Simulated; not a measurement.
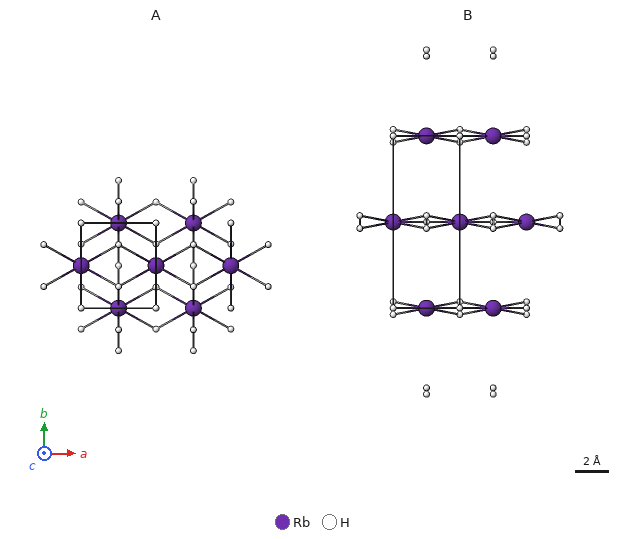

Two geometries of solid Rb2H3 (a generated structure, set up in Immm) (coarse preliminary run), drawn at one scale. One is the start of a relaxation, the other its converged end. A ball-and-stick model of the conventional cell (2 times the calculation's cell), repeated 2 × 1 × 1 with one cell outlined, seen along the c axis. Lengths and directions refer to the drawn axes.

Computed with DFT PBE, scalar-relativistic, plane waves, PAW. Settings: plane-wave cutoff 420 eV; k-point mesh 6 × 6 × 6; occupations gaussian; smearing width 0.1 eV; no spin polarisation; cell and atoms relaxed; force threshold 0.04 eV/Å; at most 70 steps.

### Which of the two is the end point?

Structure B is the relaxed one. After 28 accepted moves (32 points after the start) the energy has fallen by 1.954 eV per cell of the calculation. Largest force component: 0.42 eV/Å at the start, 0.038 eV/Å at the end. The pressure goes from −1.56 to 0.14 GPa. The line search rejected the trial step at point 8 of the run. The SCF was repeated 3 times at an unchanged geometry on a basis and grid sized afresh for the cell, which shifted the energy by 75.6 meV per cell of the calculation at most. The largest moves relative to the cell, 2.19 Å, are those of H atoms. Largest moves by element: H 2.19 Å, Rb 0.79 Å. The drawn cell changes as follows: a 4.560 → 4.064 Å (−10.9 %), b 5.187 → 10.496 Å (+102.3 %), c 9.358 → 8.776 Å (−6.2 %); the volume changes by +69.1 %. Some distances before and after: H–Rb 3.182 → 5.821 Å, H–Rb 3.126 → 5.204 Å, Rb–Rb 3.593 → 5.665 Å, H–H 2.556 → 0.783 Å. New bonds form, among them: H–Rb (3.64 → 2.76 Å). The space group stays Immm (No. 71).

Timing: a run of the PBE cell relaxation behind this (5 atoms in its input) took 7.3 min (wall time) on one thread of Intel Xeon at 2.5 GHz (Skylake/Cascade Lake), with a peak memory of 0.51 GiB. Command: `dft run input.yaml --threads 1 --pin off --max-ram 2560MiB --backend cpu --events-out ev --progress --plain --runs-dir out`. The host was shared, so the time is rough. The program was a development build.
